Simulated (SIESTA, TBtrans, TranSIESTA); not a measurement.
## CO in line between two Bi chains: electron transport

Aim: how much does the transmission of CO in line between two Bi chains hang on the level of theory, and what does each level cost? The current runs along the third cell vector; the first and last atoms are layers of the leads.

Main program and level: SIESTA 5.4.2, TranSIESTA 5.4.2 and TBtrans 5.4.2; PBE, numerical atomic orbitals (DZP), PseudoDojo norm-conserving files converted to PSML; other levels are named step by step, in the first sound run; inputs show where later runs differ.

### Step 1. The structure

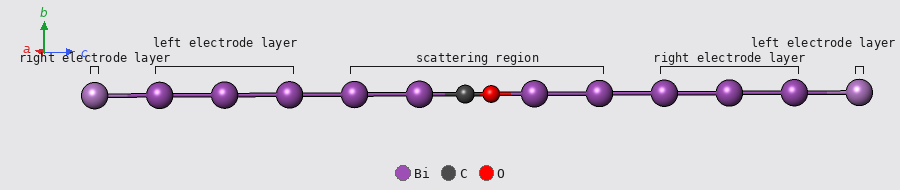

Start, viewed from the side, with the c axis across the page; bismuth purple, carbon dark grey, oxygen red. Some periodic images of atoms are drawn too.

The cell holds 12 atoms: 10 Bi, 1 C and 1 O. Its edges and angles: a = 9.000 Å, b = 9.000 Å, c = 31.235 Å, α = 90.0°, β = 90.0°, γ = 90.0°. Regions: left electrode layer, 3 atoms (3 Bi); scattering region, 6 atoms (4 Bi, 1 C and 1 O); right electrode layer, 3 atoms (3 Bi). Vacuum lies along a and b. The structure's axis is c.

As a file:

```xyz
12
Lattice="9.0000 0.0000 0.0000 0.0000 9.0000 0.0000 0.0000 0.0000 31.2345" Properties=species:S:1:pos:R:3
Bi    4.5000    4.5000    1.4500
Bi    4.5000    4.5000    4.3500
Bi    4.5000    4.5000    7.2500
Bi    4.5000    4.5000   10.1500
Bi    4.5000    4.5000   13.0500
C     4.5000    4.5000   15.0923
O     4.5000    4.5000   16.2523
Bi    4.5000    4.5000   18.1845
Bi    4.5000    4.5000   21.0845
Bi    4.5000    4.5000   23.9845
Bi    4.5000    4.5000   26.8845
Bi    4.5000    4.5000   29.7845
```

### Step 2. The electrode

The half-infinite leads enter through self-energies, which come from the Hamiltonian of one bulk principal layer. This run also gives the lead's Fermi level, to which the junction is matched.

ELEC.fdf reads:

```
SystemLabel ELEC
NumberOfAtoms 3
NumberOfSpecies 3
%block ChemicalSpeciesLabel
  1 83 Bi
  2 6 C
  3 8 O
%endblock ChemicalSpeciesLabel
LatticeConstant 1.0 Ang
%block LatticeVectors
  9.000000 0.000000 0.000000
  0.000000 9.000000 0.000000
  0.000000 0.000000 8.700000
%endblock LatticeVectors
AtomicCoordinatesFormat Ang
%block AtomicCoordinatesAndAtomicSpecies
  4.500000 4.500000 1.450000 1
  4.500000 4.500000 4.350000 1
  4.500000 4.500000 7.250000 1
%endblock AtomicCoordinatesAndAtomicSpecies
XC.Functional GGA
XC.Authors PBE
PAO.BasisSize DZP
PAO.EnergyShift 0.01 Ry
PAO.SplitNorm 0.15
Mesh.Cutoff 300 Ry
ElectronicTemperature 300 K
Spin non-polarized
MaxSCFIterations 200
SCF.MustConverge true
SCF.DM.Tolerance 0.0001
SCF.H.Tolerance 0.001 eV
SCF.Mixer.Method Pulay
SCF.Mixer.Weight 0.1
SCF.Mixer.History 10
WriteMullikenPop 1
%block kgrid.MonkhorstPack
  1 0 0 0.0
  0 1 0 0.0
  0 0 36 0.0
%endblock kgrid.MonkhorstPack
Diag.ParallelOverK true
TS.HS.Save true
TS.DE.Save true
```

The run is started by

```bash
OMP_NUM_THREADS=1 mpirun -n 2 siesta ELEC.fdf > dzp.lead.out
```

Log:

```text
[set-up: chosen lines alone; mixer, timer, moment and ruler lines and repeats of a warning are left out throughout]
                           *  WELCOME TO SIESTA  *
reinit: Reading from file ELEC.fdf
reinit: System Label: ELEC
Semicore shell(s) with 10 electrons included in the valence for Bi
%block PAO.Basis                 # Define Basis set
# WARNING: This information might be incomplete!
Bi                    4                    # Species label, number of l-shells
 n=6   0   2                         # n, l, Nzeta
   5.149      3.703
   1.000      1.000
 n=6   1   2                         # n, l, Nzeta
   7.025      5.165
   1.000      1.000
 n=5   2   1                         # n, l, Nzeta
   3.455
   1.000
 n=6   2   1                         # n, l, Nzeta
   7.025
   1.000
C                     2                    # Species label, number of l-shells
 n=2   0   2                         # n, l, Nzeta
   4.484      3.048
   1.000      1.000
 n=2   1   2 P   1                   # n, l, Nzeta, Polarization, NzetaPol
   5.436      3.692
   1.000      1.000
O                     2                    # Species label, number of l-shells
 n=2   0   2                         # n, l, Nzeta
   3.532      2.299
   1.000      1.000
 n=2   1   2 P   1                   # n, l, Nzeta, Polarization, NzetaPol
   4.300      2.782
   1.000      1.000
%endblock PAO.Basis
siesta: System type = chain
initatomlists: Number of atoms, orbitals, and projectors:      3    54    54
redata: Spin configuration                          = none
redata: Mesh Cutoff                                 =   300.0000 Ry
redata: Max. number of SCF Iter                     =      200
Total number of electrons:    45.000000
siesta: k-grid: Number of k-points = 19
Attempting to read DM from file... Failed...
InitMesh: MESH = 96 x 96 x 96 = 884736
InitMesh: Mesh cutoff (required, used) =   300.000   314.456 Ry
[...]
iscf     Eharris(eV)        E_KS(eV)     FreeEng(eV)     dDmax    Ef(eV) dHmax(eV)
   scf:    1    -6694.030230    -6690.464795    -6690.470389  0.556142 -3.393811  3.297494
   scf:    2    -6690.617899    -6690.542220    -6690.548029  0.022308 -3.490520  2.825766
   scf:    3    -6690.924713    -6690.766903    -6690.772632  0.136041 -4.088709  0.116356
   scf:    4    -6690.766216    -6690.766582    -6690.772381  0.004092 -4.117350  0.179596
   scf:    5    -6690.768762    -6690.767739    -6690.773487  0.010478 -4.026528  0.018495
   scf:    6    -6690.767754    -6690.767752    -6690.773483  0.001850 -4.035967  0.022778
   scf:    7    -6690.767772    -6690.767763    -6690.773496  0.000744 -4.031185  0.001374
mix: Pulay -- inversion failed, > SVD [rank/size] 4 / 6
   scf:    8    -6690.767763    -6690.767763    -6690.773496  0.000035 -4.030996  0.000535
SCF Convergence by DM+H criterion
max |DM_out - DM_in|         :     0.0000345508
max |H_out - H_in|      (eV) :     0.0005345298
SCF cycle converged after 8 iterations
[...]
siesta: E_KS(eV) =            -6690.7678
[...]
Max    0.000000    constrained
[...]
siesta: Final energy (eV):
siesta:  Band Struct. =    -928.324698
siesta:       Kinetic =    3190.278934
siesta:       Hartree =    4118.947631
siesta:         Edftu =       0.000000
siesta:       Eso     =       0.000000
siesta:    Ext. field =       0.000000
siesta:         Exch. =   -1656.347046
siesta:         Corr. =    -108.314214
siesta:     Bulk bias =       0.000000
siesta:   Exch.-corr. =   -1764.661261
siesta:  Ion-electron =  -11339.373034
siesta:       Ion-ion =    -895.960033
siesta:       Ekinion =       0.000000
siesta: D3 dispersion =       0.000000
siesta:         Total =   -6690.767763
siesta:         Fermi =      -4.030996
[...]
WARNING: BASIS_ENTHALPY and BASIS_HARRIS_ENTHALPY files are deprecated. They will be removed in future releases.
[...]
Mulliken Atomic Populations:
Atom #   charge [q] valence [e]  Species
     1     0.000000   15.000000  Bi
     2     0.000000   15.000000  Bi
     3    -0.000000   15.000000  Bi
--------------------
 Total    -0.000000
[...]
Job completed
Job completed
```

Wall time 11 s (2 MPI ranks of Arm Neoverse N1, shared host); peak memory 0.48 GiB.

This step gave:

- free energy: -6690.7735 eV
- Fermi energy: -4.031 eV
- orbitals: 54
- largest coupling past the next principal layer: 0 eV

SIESTA lists orbital radii in bohr. The longest on the lead's atoms, 7.03 bohr, is 3.72 Å, so two such orbitals overlap up to 7.43 Å; the nearest atoms of layers two apart are 11.60 Å apart. The projectors of the pseudopotentials let the Hamiltonian reach a little farther than the overlap.

The open system couples each principal layer to its neighbours alone. The stored Hamiltonian has no element past the next layer.

### Step 3. Self-consistent junction, 0 V, case PBE, DZP

This step: PBE, numerical atomic orbitals (DZP), PseudoDojo norm-conserving files converted to PSML; open system by non-equilibrium Green functions (TranSIESTA 5.4.2).

Now the junction itself. A periodic cycle gives a start, then the density is found from Green functions with open boundaries, summed on a complex contour that starts below the deepest valence shell.

DEV.fdf reads:

```
SystemLabel DEV
NumberOfAtoms 12
NumberOfSpecies 3
%block ChemicalSpeciesLabel
  1 83 Bi
  2 6 C
  3 8 O
%endblock ChemicalSpeciesLabel
LatticeConstant 1.0 Ang
%block LatticeVectors
  9.000000 0.000000 0.000000
  0.000000 9.000000 0.000000
  0.000000 0.000000 31.234500
%endblock LatticeVectors
AtomicCoordinatesFormat Ang
%block AtomicCoordinatesAndAtomicSpecies
  4.500000 4.500000 1.450000 1
  4.500000 4.500000 4.350000 1
  4.500000 4.500000 7.250000 1
  4.500000 4.500000 10.150000 1
  4.500000 4.500000 13.050000 1
  4.500000 4.500000 15.092300 2
  4.500000 4.500000 16.252300 3
  4.500000 4.500000 18.184500 1
  4.500000 4.500000 21.084500 1
  4.500000 4.500000 23.984500 1
  4.500000 4.500000 26.884500 1
  4.500000 4.500000 29.784500 1
%endblock AtomicCoordinatesAndAtomicSpecies
XC.Functional GGA
XC.Authors PBE
PAO.BasisSize DZP
PAO.EnergyShift 0.01 Ry
PAO.SplitNorm 0.15
Mesh.Cutoff 300 Ry
ElectronicTemperature 300 K
Spin non-polarized
MaxSCFIterations 200
SCF.MustConverge true
SCF.DM.Tolerance 0.002
SCF.H.Tolerance 0.03 eV
TS.SCF.DM.Tolerance 0.0001
TS.SCF.H.Tolerance 2.205e-04 Ry
SCF.Mixer.Method Pulay
SCF.Mixer.Weight 0.1
SCF.Mixer.History 10
WriteMullikenPop 1
%block kgrid.MonkhorstPack
  1 0 0 0.0
  0 1 0 0.0
  0 0 5 0.0
%endblock kgrid.MonkhorstPack
%block TS.Elecs
  Left
  Right
%endblock TS.Elecs
%block TS.Elec.Left
  HS ELEC.TSHS
  DM-init bulk
  chemical-potential Left
  semi-inf-direction -A3
  electrode-position 1
  bulk true
  Eta 0.0001 eV
  Out-of-core true
  tbt.Out-of-core false
%endblock TS.Elec.Left
%block TS.Elec.Right
  HS ELEC.TSHS
  DM-init bulk
  chemical-potential Right
  semi-inf-direction +A3
  electrode-position end -1
  bulk true
  Eta 0.0001 eV
  Out-of-core true
  tbt.Out-of-core false
%endblock TS.Elec.Right
%block TS.ChemPots
  Left
  Right
%endblock TS.ChemPots
%block TS.ChemPot.Left
  mu V/2
  contour.eq
    begin
      C-Left
      T-Left
    end
%endblock TS.ChemPot.Left
%block TS.Contour.C-Left
  part circle
  from -50.0 eV + V/2 to -10 kT + V/2
  points 25
  method g-legendre
%endblock TS.Contour.C-Left
%block TS.Contour.T-Left
  part tail
  from prev to inf
  points 10
  method g-fermi
%endblock TS.Contour.T-Left
%block TS.ChemPot.Right
  mu -V/2
  contour.eq
    begin
      C-Right
      T-Right
    end
%endblock TS.ChemPot.Right
%block TS.Contour.C-Right
  part circle
  from -50.0 eV - V/2 to -10 kT - V/2
  points 25
  method g-legendre
%endblock TS.Contour.C-Right
%block TS.Contour.T-Right
  part tail
  from prev to inf
  points 10
  method g-fermi
%endblock TS.Contour.T-Right
TS.Elecs.Neglect.Principal true
TS.Contours.Eq.Pole 2.5 eV
%block TS.Contours.nEq
  neq
%endblock TS.Contours.nEq
%block TS.Contour.nEq.neq
  part line
  from -|V|/2 - 5 kT to |V|/2 + 5 kT
  delta 0.02 eV
  method mid-rule
%endblock TS.Contour.nEq.neq
SaveElectrostaticPotential true
DM.UseSaveDM true
SolutionMethod transiesta
TS.Voltage 0 eV
TS.SCF.dQ.Converge false
TS.Contours.nEq.Eta 0.005 eV
```

The run is started by

```bash
OMP_NUM_THREADS=1 mpirun -n 2 siesta DEV.fdf > dzp.scf0.out
```

Log:

```text
[set-up: chosen lines alone; mixer, timer, moment and ruler lines and repeats of a warning are left out throughout]
                           *  WELCOME TO SIESTA  *
reinit: Reading from file DEV.fdf
reinit: System Label: DEV
Semicore shell(s) with 10 electrons included in the valence for Bi
# WARNING: This information might be incomplete!
siesta: System type = chain
initatomlists: Number of atoms, orbitals, and projectors:     12   206   201
redata: Spin configuration                          = none
redata: Mesh Cutoff                                 =   300.0000 Ry
redata: Max. number of SCF Iter                     =      200
Total number of electrons:   160.000000
siesta: k-grid: Number of k-points = 3
ts: Voltage                                         =    0.0000 Volts
ts: Electronic temperature                          =  300.000000 K
ts: Solution method                                 =    BTD
ts:           >> Electrodes <<
ts: >> Left
ts:   Semi-infinite direction for electrode         = negative wrt. E3
ts:   Chemical shift                                =    0.000000 eV
ts:   Electronic temperature                        =  300.000000 K
ts:   Bulk H, S in electrode region                 =    T
ts: >> Right
ts:   Semi-infinite direction for electrode         = positive wrt. E3
ts:   Chemical shift                                =    0.000000 eV
ts:   Electronic temperature                        =  300.000000 K
ts:   Bulk H, S in electrode region                 =    T
ts:            >> Residual contour <<
ts:    Number of poles                              =   16
ts:          >> Equilibrium contour <<
 Left principal cell is perfect!
 Right principal cell is perfect!
Attempting to read DM, EDM from TSDE file... Failed...
Attempting to read DM from file... Failed...
transiesta: Initialization run using siesta
InitMesh: MESH = 96 x 96 x 360 = 3317760
InitMesh: Mesh cutoff (required, used) =   300.000   314.456 Ry
[...]
iscf     Eharris(eV)        E_KS(eV)     FreeEng(eV)     dDmax    Ef(eV) dHmax(eV)
   scf:    1   -22909.430872   -22907.386575   -22907.389926  1.026851 -3.345763  6.870171
   scf:    2   -22909.947267   -22909.252873   -22909.257779  0.150987 -3.460436  4.803133
   scf:    3   -22908.904390   -22909.506193   -22909.512011  0.096373 -3.554249  4.060789
   scf:    4   -22910.005272   -22909.993345   -22910.000124  0.070414 -3.647493  2.591978
   scf:    5   -22910.428051   -22910.292711   -22910.304205  0.092530 -3.919814  1.918250
   scf:    6   -22910.428527   -22910.371566   -22910.388169  0.026314 -4.037074  0.921818
   scf:    7   -22910.412870   -22910.405071   -22910.425268  0.026437 -4.107334  0.236256
   scf:    8   -22910.407100   -22910.407289   -22910.428417  0.007577 -4.115782  0.101615
   scf:    9   -22910.408908   -22910.408214   -22910.429229  0.001712 -4.112557  0.045661
   scf:   10   -22910.409273   -22910.408882   -22910.429978  0.002243 -4.105676  0.053256
   scf:   11   -22910.409384   -22910.409141   -22910.430035  0.000794 -4.100478  0.043166
   scf:   12   -22910.409246   -22910.409204   -22910.430103  0.000810 -4.096383  0.009128
SCF Convergence by DM+H criterion
max |DM_out - DM_in|         :     0.0008097010
max |H_out - H_in|      (eV) :     0.0091278849
SCF cycle converged after 12 iterations
[...]
*  WELCOME TO TRANSIESTA  *
[...]
transiesta: Initializing bulk DM in electrodes.
[...]
transiesta: Charge distribution, target =    160.00000
Total charge                  [Q]  :    160.02566
Device                        [D]  :     68.98752
Left                          [E1] :    44.11515
Left                 / device [C1] :     0.98392
Right                         [E2] :    44.11515
Right                / device [C2] :     0.93908
Other                         [O]  :      0.88485
Excess charge                [dQ]  :  2.56617E-02
ts-q:         D        E1        C1        E2        C2         dQ
ts-q:    69.210    44.115     0.989    44.115     0.936  0.250E+00
[...]
iscf     Eharris(eV)        E_KS(eV)     FreeEng(eV)     dDmax    Ef(eV) dHmax(eV)
ts-scf:    1   -26801.462038   -26800.824458   -26800.824458  0.079660 -4.096383  1.535163
ts-q:    68.652    44.115     0.940    44.115     0.898 -0.395E+00
ts-scf:    2   -26792.593725   -26797.221597   -26797.221597  0.068921 -4.096383  2.193729
ts-q:    69.000    44.115     0.969    44.115     0.914 -0.231E-02
ts-scf:    3   -26801.408025   -26799.386121   -26799.386121  0.046657 -4.096383  0.268761
ts-q:    68.996    44.115     0.963    44.115     0.918 -0.805E-02
ts-scf:    4   -26799.298127   -26799.343884   -26799.343884  0.005926 -4.096383  0.175469
ts-q:    68.998    44.115     0.963    44.115     0.918 -0.597E-02
ts-scf:    5   -26799.320024   -26799.332186   -26799.332186  0.004326 -4.096383  0.149358
ts-q:    68.995    44.115     0.955    44.115     0.922 -0.126E-01
ts-scf:    6   -26799.097172   -26799.215442   -26799.215442  0.009468 -4.096383  0.087717
ts-q:    68.996    44.115     0.956    44.115     0.924 -0.973E-02
ts-scf:    7   -26799.218710   -26799.216979   -26799.216979  0.007405 -4.096383  0.033857
ts-q:    68.996    44.115     0.956    44.115     0.923 -0.967E-02
ts-scf:    8   -26799.220305   -26799.218650   -26799.218650  0.000948 -4.096383  0.020600
ts-q:    68.997    44.115     0.958    44.115     0.923 -0.692E-02
ts-scf:    9   -26799.277501   -26799.247922   -26799.247922  0.001887 -4.096383  0.015120
ts-q:    68.995    44.115     0.957    44.115     0.923 -0.987E-02
ts-scf:   10   -26799.205385   -26799.226851   -26799.226851  0.001002 -4.096383  0.007386
ts-q:    68.996    44.115     0.957    44.115     0.923 -0.907E-02
ts-scf:   11   -26799.242283   -26799.234517   -26799.234517  0.000290 -4.096383  0.001441
ts-q:    68.996    44.115     0.957    44.115     0.923 -0.912E-02
ts-scf:   12   -26799.235632   -26799.235078   -26799.235078  0.000140 -4.096383  0.002094
ts-q:    68.996    44.115     0.957    44.115     0.923 -0.922E-02
ts-scf:   13   -26799.232854   -26799.233972   -26799.233972  0.000089 -4.096383  0.000348
SCF Convergence by DM+H criterion
max |DM_out - DM_in|         :     0.0000887675
max |H_out - H_in|      (eV) :     0.0003475869
     Q(TS) - Q(dev)          :    -0.0092224560
SCF cycle converged after 13 iterations
[...]
siesta: E_KS(eV) =           -22910.1885
[...]
Max    7.873901    constrained
[...]
Max    7.873901    constrained
[...]
transiesta: Charge distribution, target =    160.00000
Total charge                  [Q]  :    159.99078
Device                        [D]  :     68.99567
Left                          [E1] :    44.11515
Left                 / device [C1] :     0.95719
Right                         [E2] :    44.11515
Right                / device [C2] :     0.92277
Other                         [O]  :      0.88485
Excess charge                [dQ]  : -9.22246E-03
[...]
siesta: Final energy (eV):
siesta:  Band Struct. =   -3268.635078
siesta:       Kinetic =   11057.416519
siesta:       Hartree =   14584.563778
siesta:         Edftu =       0.000000
siesta:       Eso     =       0.000000
siesta:    Ext. field =       0.000000
siesta:         Exch. =   -5681.593761
siesta:         Corr. =    -372.990370
siesta:     Bulk bias =       0.000000
siesta:   Exch.-corr. =   -6054.584131
siesta:  Ion-electron =  -39913.523884
siesta:       Ion-ion =   -2584.060824
siesta:       Ekinion =       0.000000
siesta: D3 dispersion =       0.000000
siesta:         Total =  -22910.188542
ts:         E-dN  =       0.000000
ts:     Band Stru =   -1415.533134
ts:       Kinetic =    4680.642305
ts:      Ion-elec =  -37425.795100
ts:         Total =  -26799.233972
siesta:         Fermi =      -4.096383
siesta: Atomic forces (eV/Ang):
siesta:      1    0.000000    0.000000   -0.011684
siesta:      2    0.000000   -0.000000   -0.039497
siesta:      3   -0.000000    0.000000    0.399696
siesta:      4    0.000000    0.000000   -1.515543
siesta:      5   -0.000000    0.000000   -0.611597
siesta:      6   -0.000000    0.000000   -5.635344
siesta:      7    0.000000    0.000000   -0.624461
siesta:      8    0.000000   -0.000000    7.873901
siesta:      9   -0.000000   -0.000000    0.399670
siesta:     10    0.000000   -0.000000   -0.176908
siesta:     11    0.000000    0.000000   -0.026307
siesta:     12   -0.000000   -0.000000   -0.017386
siesta: ----------------------------------------
siesta:    Tot    0.000000    0.000000    0.014539
[...]
WARNING: BASIS_ENTHALPY and BASIS_HARRIS_ENTHALPY files are deprecated. They will be removed in future releases.
[...]
Mulliken Atomic Populations:
Atom #   charge [q] valence [e]  Species
     1     0.000000   15.000000  Bi
     2     0.000209   14.999791  Bi
     3    -0.036378   15.036378  Bi
     4    -0.000763   15.000763  Bi
     5     0.067063   14.932937  Bi
     6    -0.353224    4.353224  C
     7     0.153709    5.846291  O
     8     0.237651   14.762349  Bi
     9    -0.040085   15.040085  Bi
    10    -0.018963   15.018963  Bi
    11     0.000005   14.999995  Bi
    12    -0.000000   15.000000  Bi
--------------------
 Total     0.009222
[...]
dhscf: Vacuum level (max, mean) =    0.046456   -0.051926 eV
[...]
Job completed
Job completed
```

It took 72 s on 2 MPI ranks; peak memory 0.86 GiB.

This step gave:

```yaml
orbitals: 206
excess_charge_of_the_open_region: -0.00922 e
```

The open region is not held to a fixed charge; it ends 0.0092 electron under neutrality, which is small. The largest force on an atom between the electrode layers and over 3 Å from them is 7.9 eV/Å, so this geometry lies far from its minimum at this level.

(Continued in part 2 of 3.)

[Logs are printed without paths, hosts, clocks, repeated set-up lines and the standing remarks that a program may print on its own settings, such as how far it seeks lower states.]

[Hosts, paths, dates, database ids (printed as entryN), source tags and the programs' standing remarks are cut or masked in the printed files.]

[The hand estimate by Mott's formula is printed only where it lies within 25 % of the full integral.]
